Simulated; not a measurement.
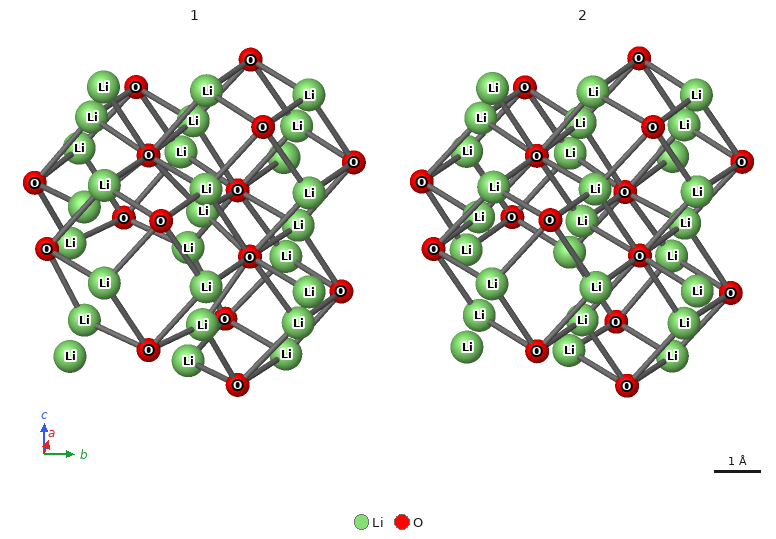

Two geometries of a defect cell of composition Li₆₄O₃₁ (cell charge +2), drawn at one scale. One is the start of a relaxation, the other its converged end. The picture is a ball-and-stick view of the atoms within 4.2 Å of the atom that moves most (axes of the cell of the calculation (origin shifted)), seen from a free direction.

Computed with DFT, PBEsol, PAW, plane waves. Set-up: plane-wave cutoff 420 eV; k-point mesh 1 × 1 × 1; mesh shifted by (0.25, 0.25, 0.25); collinear spin; atoms relaxed in a fixed cell; force threshold 0.03 eV/Å; at most 80 steps.

> Which one is relaxed?

Structure 1 is the relaxed one. The largest moves, 0.31 Å, are those of Li atoms. By element the largest moves are Li 0.31 Å, O 0.09 Å. The lattice vectors keep their values. Some distances before and after: Li–Li 2.256 → 2.637 Å, Li–Li 2.279 → 2.637 Å, Li–Li 2.307 → 2.635 Å, Li–Li 2.342 → 2.637 Å. Bond angles that change, for instance: O–Li–O 107.4° → 116.9°, O–Li–O 109.5° → 116.9°, O–Li–O 110.0° → 116.9°. The energy falls by 3.027 eV per cell of the calculation in 3 geometry steps. The largest force component goes from 1.3 to 0.011 eV/Å. The program noted that the starting moments weren't kept.

Limits of the set-up: the cell is charged, on a uniform background, and energies carry no finite-size correction.

Run time: the PBEsol relaxation behind this (95 atoms in its input) took 6.3 s on one NVIDIA GB300 GPU, with 8 threads of Arm Neoverse V2. Command: `dft run in.yaml --threads 8 --pin off --max-ram 118750MiB --runs-dir r --events-out ev --progress --plain --backend cuda --devices 0,`. The host was shared, so the time is rough. The program was a development build.
